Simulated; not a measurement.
# Layer-resolved density of states of SbBr₃ monolayer

The density of states of SbBr₃ monolayer, projected onto the atoms of each layer (PBE-D3(BJ), 12 × 12 k-points in the plane). Symbols along the top name the layers, the dashed line is the valence edge. The brightest or darkest 1 % of values share one colour.

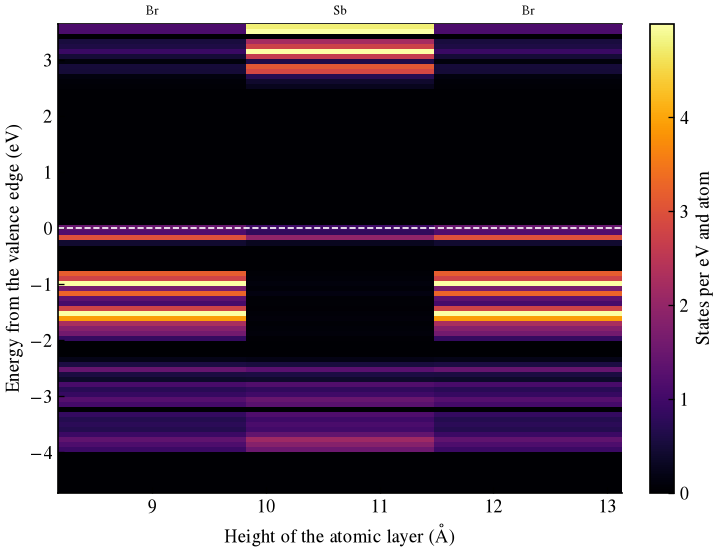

On this mesh of k-points the gap is 2.48 eV, and no layer has states in it. In the top 1 eV of the valence band the Br layers at 9.0 and 12.3 Å have the most states per atom (1.41 per eV), in the lowest 1 eV of the conduction band the Sb layer at 10.7 Å (1.74). Only some of the empty bands were computed, so the map stops below the last of them and may lack states near its top. Spin–orbit coupling is left out. The sheet is a model: the run doesn't tell whether it can be made.

The run (SCF, bands and DOS, PBE-D3(BJ), SbBr3, 8 atoms, k-mesh 12×12×1, cutoff 420 eV) took 28 s on 4 threads of Intel Xeon Platinum 8488C (Sapphire Rapids), shared host.
